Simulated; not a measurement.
# Phonon dispersion of LaN

LaN in the cubic space group F4̄3m, a = 5.505 Å. The phonons were computed with LDA by density-functional perturbation theory on 4 × 4 × 4 wavevectors (a plane-wave cutoff of 420 eV and 8 × 8 × 8 k-points), at the computed lattice constants. Acoustic and optical branches have colours of their own. The density of states beside it is slightly smoothed.

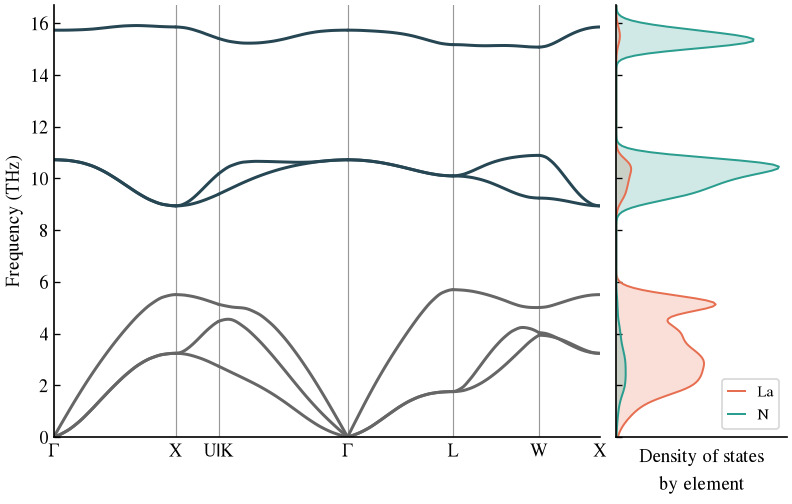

## Exercises

1. What is the widest gap in the spectrum on these lines?
2. How many atoms does the primitive cell hold, judging by the number of branches?
3. What is the highest frequency on the path, in THz and in cm⁻¹?
4. Which of the acoustic branches coincide along a line from Γ?

## Answers

1. It runs from 10.89 to 15.07 THz, with five branches below it.
2. Two: there are 6 branches, three for each atom.
3. 15.91 THz, which is 531 cm⁻¹.
4. Along Γ–X, for example, the two lowest branches coincide: they are the transverse acoustic pair, which reaches 3.23 THz at X.

Under the gap La carries about 60 % of the kinetic energy, over it N carries nearly 100 %. Close to Γ the long-range electric field of the longitudinal optical vibrations matters: towards X the highest mode starts at 15.73 THz, while without that field no zone-centre mode would lie above 10.72 THz.

The structure was drawn up for calculations; no measured crystal of this kind stands behind it.

The run (DFPT phonons and Raman tensors, LDA, LaN, 2 atoms, k-mesh 8×8×8, cutoff 420 eV, q-mesh 4×4×4) took 4.7 min on 4 threads of Arm Neoverse V2, overloaded host.
